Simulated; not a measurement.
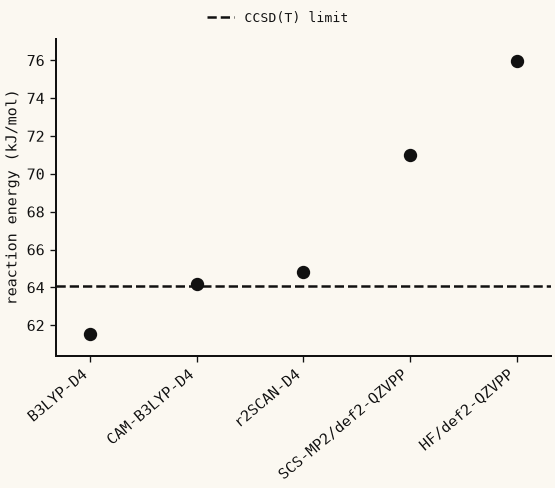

Electronic reaction energy of SiH₄S₂O (O[SiH](S)S) + Si₂H₆ ([SiH3][SiH3]) → Si₃H₈SO (O[SiH](S)[SiH2][SiH3]) + H₂S (S) (SMILES in brackets) at several levels (functionals in def2-TZVPP unless a basis is named), isolated molecules at PBE0-D4 triple-zeta geometries, minima by their frequencies, no zero-point or thermal terms. The line is frozen-core CCSD(T) at the basis limit (MP2 extrapolated from triple and quadruple zeta, plus CCSD(T) less MP2 in a smaller set). The distance of SCS-MP2/def2-QZVPP to the limit includes basis error.

What do zero-point energy and temperature add?

Zero-point change −4.7 kJ/mol; at 298.15 K and 1 bar the CCSD(T) limit plus thermal terms gives an enthalpy of reaction of 63.5 and a free energy of 56.7 kJ/mol (harmonic PBE0-D4 modes, ideal gas).

Which level comes closest to the line (CCSD(T) limit), and which misses most?

Closest CAM-B3LYP-D4 (64.2 kJ/mol), against 64.1 kJ/mol; farthest HF/def2-QZVPP (76.0 kJ/mol).

Known limits of this run: one conformer of each flexible molecule.
